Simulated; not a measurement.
Run report: C$_{2}$H$_{11}$BOSi$_{2}$, molecular dynamics (part 1 of 5)

C$_{2}$H$_{11}$BOSi$_{2}$, computed with RKS PBE-D4/6-31G.

It belongs to a series of runs on one base structure; here: dynamics from the start. Figures and captions count atoms from 1; the log counts them from 0 in places.

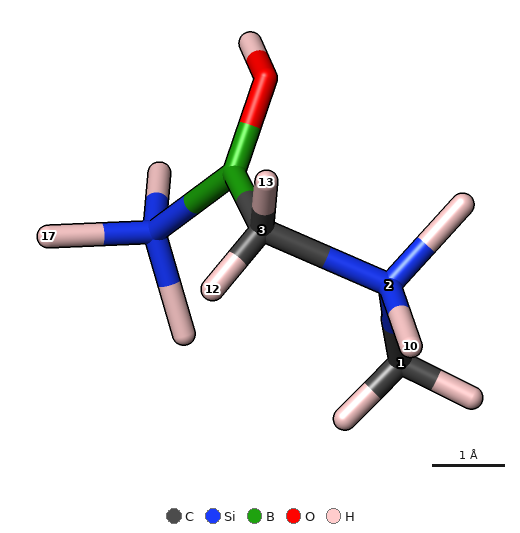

Fig. 1: The starting structure (stick view, seen at a tilt; atoms are numbered from 1 in the order of the input). Bond lengths as drawn: B–C 1.56 Å, B–O 1.40 Å, B–Si 2.05 Å, C–H 1.10 to 1.11 Å, C–Si 1.92 to 1.95 Å, H–O 0.98 Å and H–Si 1.52 Å.

### The input
```yaml
crystal:
  periodic: [false, false, false]
  atoms:
    - { symbol: C, position_ang: [-0.324354, -2.18428, -0.164016] }
    - { symbol: Si, position_ang: [1.332524, -1.260083, -0.464201] }
    - { symbol: C, position_ang: [1.349989, 0.519529, 0.325876] }
    - { symbol: B, position_ang: [0.128149, 1.343752, -0.178813] }
    - { symbol: O, position_ang: [0.269009, 1.998514, -1.40265] }
    - { symbol: Si, position_ang: [-1.636585, 1.471008, 0.863697] }
    - { symbol: H, position_ang: [-1.158633, -1.677594, -0.676892] }
    - { symbol: H, position_ang: [-0.258733, -3.216608, -0.546062] }
    - { symbol: H, position_ang: [-0.558998, -2.226467, 0.912594] }
    - { symbol: H, position_ang: [2.47324, -2.063169, 0.13978] }
    - { symbol: H, position_ang: [1.58934, -1.137484, -1.953865] }
    - { symbol: H, position_ang: [1.359825, 0.385897, 1.422218] }
    - { symbol: H, position_ang: [2.303686, 0.9828, 0.008578] }
    - { symbol: H, position_ang: [-0.514605, 2.488312, -1.739595] }
    - { symbol: H, position_ang: [-2.083549, 0.145822, 1.453197] }
    - { symbol: H, position_ang: [-2.784843, 1.994122, 0.00841] }
    - { symbol: H, position_ang: [-1.504463, 2.43533, 2.032144] }
basis:
  gaussian: { orbitals: "6-31G" }
hamiltonian:
  xc: pbe
  dispersion: d4
md:
  timestep: 0.5
  n_steps: 150
  ensemble: nvt_nose_hoover
  temperature: 300.0
  initial_velocities: maxwell_boltzmann
  seed: 183120
  masses: [{ species: H, mass: 2.014 }]
scf:
  lower_state_search: "off"
```

Launched with:
```bash
dft run input.yaml --threads 1 --pin off --max-ram 2048MiB --backend cpu --events-out ev --progress --plain --runs-dir out
```

### What the program printed
```
Engine: dft, aarch64-unknown-linux-gnu
Functional definition: PBE
  parameter kappa = 0.804
  parameter beta = 0.06672455060314922
  exchange = pbe_x(kappa = kappa, mu = beta*pi^2/3)
  correlation = pbe_c(beta = beta)
these checks for a lower state are left out or cut short: stability, starts, cluster_reference, orbital_swaps, neighbouring_geometries, increment
1168 factors; integrals over basis functions are off by at most 1.7e-4 eV
mean field evaluation 1: about -20701.5866 eV, gradient 7.7e1 eV
mean field evaluation 2: about -20670.4448 eV, gradient 1.3e2 eV
mean field evaluation 4: about -20714.6080 eV, gradient 8.4e0 eV
mean field evaluation 8: about -20714.7731 eV, gradient 1.9e-1 eV
mean field evaluation 16: about -20714.7732 eV, gradient 1.3e-5 eV
mean field -20714.77317549 eV, -761.2538732216 hartree, gradient 2.2e-6 eV, S^2 0.000000; 0 other end points of the search recorded, 0 dependent functions left out
the calculation of the forces begins
reference -20714.77321675 eV, -761.2538747381 hartree; 32, 32 occupied and 52, 52 virtual orbitals, 1168 factors
md step     0: t =     0.00 fs  T =   300.0 K  F+E_penalty+E_count = -20715.17709780 eV  E_kin = 0.581670 eV  conserved = -20714.59542781 eV  (16 SCF iters)
these checks for a lower state are left out or cut short: stability, starts, cluster_reference, orbital_swaps, neighbouring_geometries, increment
1168 factors; integrals over basis functions are off by at most 1.7e-4 eV
mean field -20714.76601612 eV, -761.2536101199 hartree, gradient 3.0e-6 eV, S^2 0.000000; 0 other end points of the search recorded, 0 dependent functions left out
the calculation of the forces begins
reference -20714.76605743 eV, -761.2536116379 hartree; 32, 32 occupied and 52, 52 virtual orbitals, 1168 factors
md step     1: t =     0.50 fs  T =   296.3 K  F+E_penalty+E_count = -20715.16980397 eV  E_kin = 0.574429 eV  conserved = -20714.59537452 eV  (20 SCF iters, 3 dispersion substeps)
[... from here on the SCF iterations and repeated set-up lines of each step are left out, up to the last step ...]
md step     2: t =     1.00 fs  T =   285.6 K  F+E_penalty+E_count = -20715.14887957 eV  E_kin = 0.553657 eV  conserved = -20714.59522330 eV  (20 SCF iters, 3 dispersion substeps)
md step     3: t =     1.50 fs  T =   269.1 K  F+E_penalty+E_count = -20715.11671960 eV  E_kin = 0.521723 eV  conserved = -20714.59499910 eV  (20 SCF iters, 3 dispersion substeps)
md step     4: t =     2.00 fs  T =   248.7 K  F+E_penalty+E_count = -20715.07687601 eV  E_kin = 0.482146 eV  conserved = -20714.59473662 eV  (20 SCF iters, 3 dispersion substeps)
md step     5: t =     2.50 fs  T =   226.4 K  F+E_penalty+E_count = -20715.03351291 eV  E_kin = 0.439054 eV  conserved = -20714.59447365 eV  (14 SCF iters, 3 dispersion substeps)
md step     6: t =     3.00 fs  T =   204.5 K  F+E_penalty+E_count = -20714.99080455 eV  E_kin = 0.396585 eV  conserved = -20714.59424609 eV  (14 SCF iters, 3 dispersion substeps)
md step     7: t =     3.50 fs  T =   184.8 K  F+E_penalty+E_count = -20714.95236616 eV  E_kin = 0.358328 eV  conserved = -20714.59408218 eV  (14 SCF iters, 3 dispersion substeps)
md step     8: t =     4.00 fs  T =   168.6 K  F+E_penalty+E_count = -20714.92080683 eV  E_kin = 0.326874 eV  conserved = -20714.59399830 eV  (14 SCF iters, 3 dispersion substeps)
md step     9: t =     4.50 fs  T =   156.6 K  F+E_penalty+E_count = -20714.89747033 eV  E_kin = 0.303566 eV  conserved = -20714.59399691 eV  (14 SCF iters, 3 dispersion substeps)
md step    10: t =     5.00 fs  T =   148.8 K  F+E_penalty+E_count = -20714.88239432 eV  E_kin = 0.288452 eV  conserved = -20714.59406768 eV  (14 SCF iters, 3 dispersion substeps)
md step    11: t =     5.50 fs  T =   144.6 K  F+E_penalty+E_count = -20714.87447476 eV  E_kin = 0.280449 eV  conserved = -20714.59418974 eV  (14 SCF iters, 3 dispersion substeps)
md step    12: t =     6.00 fs  T =   143.2 K  F+E_penalty+E_count = -20714.87179215 eV  E_kin = 0.277664 eV  conserved = -20714.59433672 eV  (14 SCF iters, 3 dispersion substeps)
md step    13: t =     6.50 fs  T =   143.3 K  F+E_penalty+E_count = -20714.87203069 eV  E_kin = 0.277811 eV  conserved = -20714.59448084 eV  (14 SCF iters, 3 dispersion substeps)
md step    14: t =     7.00 fs  T =   143.7 K  F+E_penalty+E_count = -20714.87292016 eV  E_kin = 0.278643 eV  conserved = -20714.59459700 eV  (14 SCF iters, 3 dispersion substeps)
md step    15: t =     7.50 fs  T =   143.6 K  F+E_penalty+E_count = -20714.87263163 eV  E_kin = 0.278352 eV  conserved = -20714.59466658 eV  (14 SCF iters, 3 dispersion substeps)
md step    16: t =     8.00 fs  T =   142.3 K  F+E_penalty+E_count = -20714.87006756 eV  E_kin = 0.275847 eV  conserved = -20714.59468155 eV  (14 SCF iters, 3 dispersion substeps)
md step    17: t =     8.50 fs  T =   139.7 K  F+E_penalty+E_count = -20714.86499551 eV  E_kin = 0.270892 eV  conserved = -20714.59464413 eV  (14 SCF iters, 3 dispersion substeps)
md step    18: t =     9.00 fs  T =   136.2 K  F+E_penalty+E_count = -20714.85800681 eV  E_kin = 0.264066 eV  conserved = -20714.59456693 eV  (14 SCF iters, 3 dispersion substeps)
md step    19: t =     9.50 fs  T =   132.3 K  F+E_penalty+E_count = -20714.85030629 eV  E_kin = 0.256551 eV  conserved = -20714.59447121 eV  (14 SCF iters, 3 dispersion substeps)
md step    20: t =    10.00 fs  T =   128.8 K  F+E_penalty+E_count = -20714.84337623 eV  E_kin = 0.249805 eV  conserved = -20714.59438197 eV  (14 SCF iters, 3 dispersion substeps)
md step    21: t =    10.50 fs  T =   126.5 K  F+E_penalty+E_count = -20714.83858909 eV  E_kin = 0.245178 eV  conserved = -20714.59432150 eV  (14 SCF iters, 3 dispersion substeps)
md step    22: t =    11.00 fs  T =   125.6 K  F+E_penalty+E_count = -20714.83685800 eV  E_kin = 0.243569 eV  conserved = -20714.59430503 eV  (14 SCF iters, 3 dispersion substeps)
md step    23: t =    11.50 fs  T =   126.5 K  F+E_penalty+E_count = -20714.83840118 eV  E_kin = 0.245193 eV  conserved = -20714.59433707 eV  (14 SCF iters, 3 dispersion substeps)
md step    24: t =    12.00 fs  T =   128.7 K  F+E_penalty+E_count = -20714.84267414 eV  E_kin = 0.249515 eV  conserved = -20714.59441007 eV  (14 SCF iters, 3 dispersion substeps)
md step    25: t =    12.50 fs  T =   131.7 K  F+E_penalty+E_count = -20714.84848719 eV  E_kin = 0.255362 eV  conserved = -20714.59450748 eV  (14 SCF iters, 3 dispersion substeps)
md step    26: t =    13.00 fs  T =   134.7 K  F+E_penalty+E_count = -20714.85427655 eV  E_kin = 0.261195 eV  conserved = -20714.59460523 eV  (14 SCF iters, 3 dispersion substeps)
md step    27: t =    13.50 fs  T =   136.9 K  F+E_penalty+E_count = -20714.85847408 eV  E_kin = 0.265469 eV  conserved = -20714.59467991 eV  (14 SCF iters, 3 dispersion substeps)
md step    28: t =    14.00 fs  T =   137.7 K  F+E_penalty+E_count = -20714.85988011 eV  E_kin = 0.267004 eV  conserved = -20714.59471230 eV  (14 SCF iters, 3 dispersion substeps)
md step    29: t =    14.50 fs  T =   136.8 K  F+E_penalty+E_count = -20714.85796355 eV  E_kin = 0.265275 eV  conserved = -20714.59469255 eV  (14 SCF iters, 3 dispersion substeps)
md step    30: t =    15.00 fs  T =   134.4 K  F+E_penalty+E_count = -20714.85302219 eV  E_kin = 0.260579 eV  conserved = -20714.59462035 eV  (14 SCF iters, 3 dispersion substeps)
md step    31: t =    15.50 fs  T =   131.0 K  F+E_penalty+E_count = -20714.84618088 eV  E_kin = 0.254028 eV  conserved = -20714.59450654 eV  (14 SCF iters, 3 dispersion substeps)
md step    32: t =    16.00 fs  T =   127.6 K  F+E_penalty+E_count = -20714.83922317 eV  E_kin = 0.247386 eV  conserved = -20714.59437047 eV  (14 SCF iters, 3 dispersion substeps)
md step    33: t =    16.50 fs  T =   125.2 K  F+E_penalty+E_count = -20714.83428605 eV  E_kin = 0.242765 eV  conserved = -20714.59423661 eV  (14 SCF iters, 3 dispersion substeps)
md step    34: t =    17.00 fs  T =   124.9 K  F+E_penalty+E_count = -20714.83346776 eV  E_kin = 0.242240 eV  conserved = -20714.59413180 eV  (14 SCF iters, 3 dispersion substeps)
md step    35: t =    17.50 fs  T =   127.6 K  F+E_penalty+E_count = -20714.83841210 eV  E_kin = 0.247434 eV  conserved = -20714.59407844 eV  (14 SCF iters, 3 dispersion substeps)
md step    36: t =    18.00 fs  T =   133.7 K  F+E_penalty+E_count = -20714.84995821 eV  E_kin = 0.259180 eV  conserved = -20714.59408978 eV  (14 SCF iters, 3 dispersion substeps)
md step    37: t =    18.50 fs  T =   143.0 K  F+E_penalty+E_count = -20714.86793520 eV  E_kin = 0.277312 eV  conserved = -20714.59416599 eV  (14 SCF iters, 3 dispersion substeps)
md step    38: t =    19.00 fs  T =   155.1 K  F+E_penalty+E_count = -20714.89116003 eV  E_kin = 0.300666 eV  conserved = -20714.59429414 eV  (14 SCF iters, 3 dispersion substeps)
md step    39: t =    19.50 fs  T =   168.8 K  F+E_penalty+E_count = -20714.91764270 eV  E_kin = 0.327280 eV  conserved = -20714.59445003 eV  (14 SCF iters, 3 dispersion substeps)
md step    40: t =    20.00 fs  T =   183.0 K  F+E_penalty+E_count = -20714.94495190 eV  E_kin = 0.354752 eV  conserved = -20714.59460655 eV  (14 SCF iters, 3 dispersion substeps)
md step    41: t =    20.50 fs  T =   196.3 K  F+E_penalty+E_count = -20714.97063637 eV  E_kin = 0.380654 eV  conserved = -20714.59474061 eV  (20 SCF iters, 3 dispersion substeps)
md step    42: t =    21.00 fs  T =   207.8 K  F+E_penalty+E_count = -20714.99259094 eV  E_kin = 0.402893 eV  conserved = -20714.59483801 eV  (20 SCF iters, 3 dispersion substeps)
md step    43: t =    21.50 fs  T =   216.6 K  F+E_penalty+E_count = -20715.00928195 eV  E_kin = 0.419935 eV  conserved = -20714.59489493 eV  (20 SCF iters, 3 dispersion substeps)
md step    44: t =    22.00 fs  T =   222.2 K  F+E_penalty+E_count = -20715.01980724 eV  E_kin = 0.430866 eV  conserved = -20714.59491716 eV  (20 SCF iters, 3 dispersion substeps)
md step    45: t =    22.50 fs  T =   224.5 K  F+E_penalty+E_count = -20715.02382635 eV  E_kin = 0.435332 eV  conserved = -20714.59491233 eV  (20 SCF iters, 3 dispersion substeps)
md step    46: t =    23.00 fs  T =   223.5 K  F+E_penalty+E_count = -20715.02145442 eV  E_kin = 0.433437 eV  conserved = -20714.59488404 eV  (20 SCF iters, 3 dispersion substeps)
md step    47: t =    23.50 fs  T =   219.6 K  F+E_penalty+E_count = -20715.01320379 eV  E_kin = 0.425691 eV  conserved = -20714.59482960 eV  (20 SCF iters, 3 dispersion substeps)
md step    48: t =    24.00 fs  T =   213.0 K  F+E_penalty+E_count = -20715.00000811 eV  E_kin = 0.413026 eV  conserved = -20714.59474426 eV  (14 SCF iters, 3 dispersion substeps)
md step    49: t =    24.50 fs  T =   204.7 K  F+E_penalty+E_count = -20714.98328315 eV  E_kin = 0.396856 eV  conserved = -20714.59462631 eV  (14 SCF iters, 3 dispersion substeps)
md step    50: t =    25.00 fs  T =   195.5 K  F+E_penalty+E_count = -20714.96493491 eV  E_kin = 0.379075 eV  conserved = -20714.59448391 eV  (14 SCF iters, 3 dispersion substeps)
md step    51: t =    25.50 fs  T =   186.7 K  F+E_penalty+E_count = -20714.94722235 eV  E_kin = 0.361921 eV  conserved = -20714.59433714 eV  (14 SCF iters, 3 dispersion substeps)
md step    52: t =    26.00 fs  T =   179.3 K  F+E_penalty+E_count = -20714.93244641 eV  E_kin = 0.347671 eV  conserved = -20714.59421385 eV  (14 SCF iters, 3 dispersion substeps)
md step    53: t =    26.50 fs  T =   174.4 K  F+E_penalty+E_count = -20714.92252491 eV  E_kin = 0.338218 eV  conserved = -20714.59414112 eV  (14 SCF iters, 3 dispersion substeps)
md step    54: t =    27.00 fs  T =   172.6 K  F+E_penalty+E_count = -20714.91857928 eV  E_kin = 0.334673 eV  conserved = -20714.59413612 eV  (14 SCF iters, 3 dispersion substeps)
md step    55: t =    27.50 fs  T =   173.9 K  F+E_penalty+E_count = -20714.92067078 eV  E_kin = 0.337103 eV  conserved = -20714.59420071 eV  (14 SCF iters, 3 dispersion substeps)
md step    56: t =    28.00 fs  T =   177.7 K  F+E_penalty+E_count = -20714.92777465 eV  E_kin = 0.344504 eV  conserved = -20714.59432022 eV  (14 SCF iters, 3 dispersion substeps)
md step    57: t =    28.50 fs  T =   183.1 K  F+E_penalty+E_count = -20714.93800329 eV  E_kin = 0.355019 eV  conserved = -20714.59446868 eV  (14 SCF iters, 3 dispersion substeps)
md step    58: t =    29.00 fs  T =   188.9 K  F+E_penalty+E_count = -20714.94900763 eV  E_kin = 0.366332 eV  conserved = -20714.59461597 eV  (14 SCF iters, 3 dispersion substeps)
md step    59: t =    29.50 fs  T =   194.0 K  F+E_penalty+E_count = -20714.95844575 eV  E_kin = 0.376128 eV  conserved = -20714.59473477 eV  (14 SCF iters, 3 dispersion substeps)
md step    60: t =    30.00 fs  T =   197.3 K  F+E_penalty+E_count = -20714.96440594 eV  E_kin = 0.382510 eV  conserved = -20714.59480691 eV  (14 SCF iters, 3 dispersion substeps)
md step    61: t =    30.50 fs  T =   198.2 K  F+E_penalty+E_count = -20714.96569548 eV  E_kin = 0.384288 eV  conserved = -20714.59482582 eV  (14 SCF iters, 3 dispersion substeps)
md step    62: t =    31.00 fs  T =   196.5 K  F+E_penalty+E_count = -20714.96195110 eV  E_kin = 0.381086 eV  conserved = -20714.59479571 eV  (14 SCF iters, 3 dispersion substeps)
md step    63: t =    31.50 fs  T =   192.5 K  F+E_penalty+E_count = -20714.95357302 eV  E_kin = 0.373286 eV  conserved = -20714.59473017 eV  (14 SCF iters, 3 dispersion substeps)
md step    64: t =    32.00 fs  T =   186.6 K  F+E_penalty+E_count = -20714.94151872 eV  E_kin = 0.361821 eV  conserved = -20714.59464761 eV  (14 SCF iters, 3 dispersion substeps)
md step    65: t =    32.50 fs  T =   179.4 K  F+E_penalty+E_count = -20714.92702475 eV  E_kin = 0.347906 eV  conserved = -20714.59456550 eV  (14 SCF iters, 3 dispersion substeps)
md step    66: t =    33.00 fs  T =   171.6 K  F+E_penalty+E_count = -20714.91133427 eV  E_kin = 0.332768 eV  conserved = -20714.59449683 eV  (14 SCF iters, 3 dispersion substeps)
md step    67: t =    33.50 fs  T =   163.7 K  F+E_penalty+E_count = -20714.89548864 eV  E_kin = 0.317440 eV  conserved = -20714.59444864 eV  (14 SCF iters, 3 dispersion substeps)
md step    68: t =    34.00 fs  T =   156.1 K  F+E_penalty+E_count = -20714.88020882 eV  E_kin = 0.302641 eV  conserved = -20714.59442282 eV  (14 SCF iters, 3 dispersion substeps)
md step    69: t =    34.50 fs  T =   148.9 K  F+E_penalty+E_count = -20714.86585804 eV  E_kin = 0.288737 eV  conserved = -20714.59441819 eV  (14 SCF iters, 3 dispersion substeps)
md step    70: t =    35.00 fs  T =   142.2 K  F+E_penalty+E_count = -20714.85246086 eV  E_kin = 0.275757 eV  conserved = -20714.59443052 eV  (14 SCF iters, 3 dispersion substeps)
md step    71: t =    35.50 fs  T =   135.9 K  F+E_penalty+E_count = -20714.83976667 eV  E_kin = 0.263457 eV  conserved = -20714.59445412 eV  (14 SCF iters, 3 dispersion substeps)
md step    72: t =    36.00 fs  T =   129.7 K  F+E_penalty+E_count = -20714.82735189 eV  E_kin = 0.251423 eV  conserved = -20714.59447919 eV  (14 SCF iters, 3 dispersion substeps)
md step    73: t =    36.50 fs  T =   123.4 K  F+E_penalty+E_count = -20714.81477371 eV  E_kin = 0.239225 eV  conserved = -20714.59449385 eV  (14 SCF iters, 3 dispersion substeps)
md step    74: t =    37.00 fs  T =   116.9 K  F+E_penalty+E_count = -20714.80175973 eV  E_kin = 0.226600 eV  conserved = -20714.59448658 eV  (14 SCF iters, 3 dispersion substeps)
md step    75: t =    37.50 fs  T =   110.2 K  F+E_penalty+E_count = -20714.78839890 eV  E_kin = 0.213646 eV  conserved = -20714.59444845 eV  (14 SCF iters, 3 dispersion substeps)
md step    76: t =    38.00 fs  T =   103.6 K  F+E_penalty+E_count = -20714.77528483 eV  E_kin = 0.200958 eV  conserved = -20714.59437591 eV  (14 SCF iters, 3 dispersion substeps)
md step    77: t =    38.50 fs  T =    97.8 K  F+E_penalty+E_count = -20714.76356328 eV  E_kin = 0.189678 eV  conserved = -20714.59427397 eV  (14 SCF iters, 3 dispersion substeps)
md step    78: t =    39.00 fs  T =    93.6 K  F+E_penalty+E_count = -20714.75484993 eV  E_kin = 0.181413 eV  conserved = -20714.59415582 eV  (14 SCF iters, 3 dispersion substeps)
md step    79: t =    39.50 fs  T =    91.8 K  F+E_penalty+E_count = -20714.75101575 eV  E_kin = 0.178018 eV  conserved = -20714.59404235 eV  (14 SCF iters, 3 dispersion substeps)
md step    80: t =    40.00 fs  T =    93.5 K  F+E_penalty+E_count = -20714.75385810 eV  E_kin = 0.181277 eV  conserved = -20714.59395795 eV  (14 SCF iters, 3 dispersion substeps)
md step    81: t =    40.50 fs  T =    99.3 K  F+E_penalty+E_count = -20714.76471068 eV  E_kin = 0.192513 eV  conserved = -20714.59392659 eV  (14 SCF iters, 3 dispersion substeps)
md step    82: t =    41.00 fs  T =   109.5 K  F+E_penalty+E_count = -20714.78406557 eV  E_kin = 0.212218 eV  conserved = -20714.59396603 eV  (14 SCF iters, 3 dispersion substeps)
md step    83: t =    41.50 fs  T =   123.7 K  F+E_penalty+E_count = -20714.81129871 eV  E_kin = 0.239777 eV  conserved = -20714.59408187 eV  (14 SCF iters, 3 dispersion substeps)
md step    84: t =    42.00 fs  T =   141.0 K  F+E_penalty+E_count = -20714.84458401 eV  E_kin = 0.273389 eV  conserved = -20714.59426547 eV  (14 SCF iters, 3 dispersion substeps)
md step    85: t =    42.50 fs  T =   160.0 K  F+E_penalty+E_count = -20714.88103805 eV  E_kin = 0.310204 eV  conserved = -20714.59449294 eV  (14 SCF iters, 3 dispersion substeps)
md step    86: t =    43.00 fs  T =   178.8 K  F+E_penalty+E_count = -20714.91708998 eV  E_kin = 0.346689 eV  conserved = -20714.59473046 eV  (14 SCF iters, 3 dispersion substeps)
md step    87: t =    43.50 fs  T =   195.5 K  F+E_penalty+E_count = -20714.94900937 eV  E_kin = 0.379145 eV  conserved = -20714.59494197 eV  (21 SCF iters, 3 dispersion substeps)
md step    88: t =    44.00 fs  T =   208.5 K  F+E_penalty+E_count = -20714.97348761 eV  E_kin = 0.404289 eV  conserved = -20714.59509260 eV  (21 SCF iters, 3 dispersion substeps)
md step    89: t =    44.50 fs  T =   216.5 K  F+E_penalty+E_count = -20714.98817774 eV  E_kin = 0.419779 eV  conserved = -20714.59515783 eV  (21 SCF iters, 3 dispersion substeps)
md step    90: t =    45.00 fs  T =   219.0 K  F+E_penalty+E_count = -20714.99208727 eV  E_kin = 0.424614 eV  conserved = -20714.59512601 eV  (21 SCF iters, 3 dispersion substeps)
```

Cost: the PBE-D4/6-31G dynamics run behind this (17 atoms in its input) took 12 min of wall time on one thread of Arm Neoverse V1. The host was shared, so the time is rough. The program was a development build.
